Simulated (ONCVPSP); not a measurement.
Thorium (Th), optimised norm-conserving Vanderbilt (ONCV), made with ONCVPSP 4.0.1 (PBE, non-relativistic). Core [Xe] 4f14 5d10, reference 5f1 6s2 6p6 6d1 7s2. Waves: 6s+7s: rc 2.75 bohr, ncon 4, nbas 8, qcut 4.3 1/bohr, 2 projectors; 6p: rc 2.80 bohr, ncon 4, nbas 7, qcut 5.6 1/bohr, 1 projector; 6d: rc 2.95 bohr, ncon 4, nbas 7, qcut 3.4 1/bohr, 2 projectors, debl 2.3 Ha; 5f: rc 1.70 bohr, ncon 3, nbas 7, qcut 8.5 1/bohr, 1 projector. Local part: polynomial inside 1.15 bohr (lpopt 1, dvloc0 0 Ha). Core correction: Teter function, fcfact 4.75, rcfact 1.7.

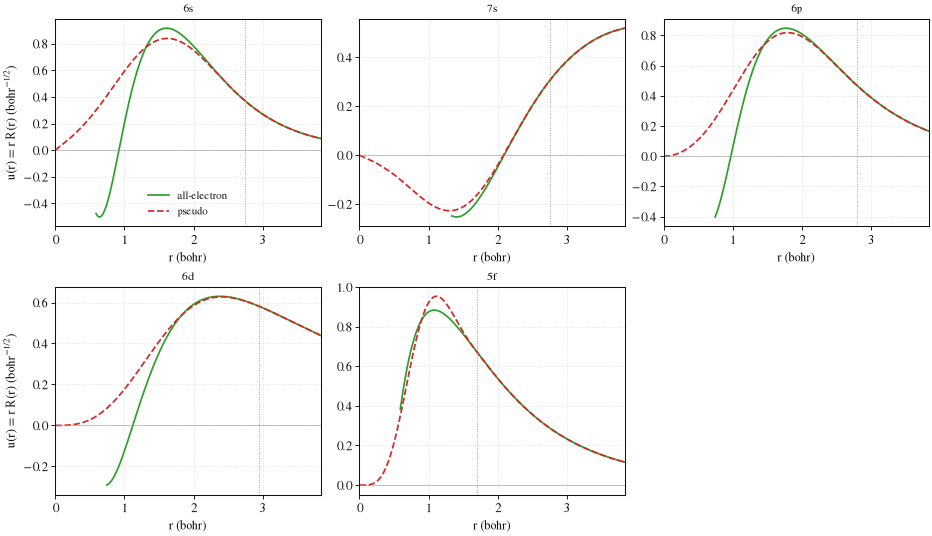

All-electron valence functions (solid) with their pseudo partners (dashed). Dotted lines mark the matching radii. The all-electron curves start outside the innermost oscillations, which aren't drawn.

Pseudo-waves: 6s has no node; 7s has a node at about 2.1 bohr; 6p has no node; 6d has no node; 5f has no node. A node in 7s is expected, since a lower shell of the same l is also in the valence and the two must stay orthogonal.

- Cutoffs needed: 31 Ha and 35 Ha (the cutoffs at which the residual kinetic energy of the hardest occupied pseudo-wave falls to 1 and 0.1 mHa per electron)
- Ghost test: GHOST(-) flagged for s at -182.3 eV, p at -77.3 eV; GHOST(+) flagged for d at 80.2 eV
- Largest excitation error: -166 meV (all-electron minus pseudo) for 5f0 6s2 6p6 6d2 7s0, out of 4 test configurations
- rms error of d²Exc/dni dnj: 7.83 mHa without and 2.96 mHa with the model core

The ONCVPSP run behind this took 6.1 s of wall time on one thread (processor not recorded).
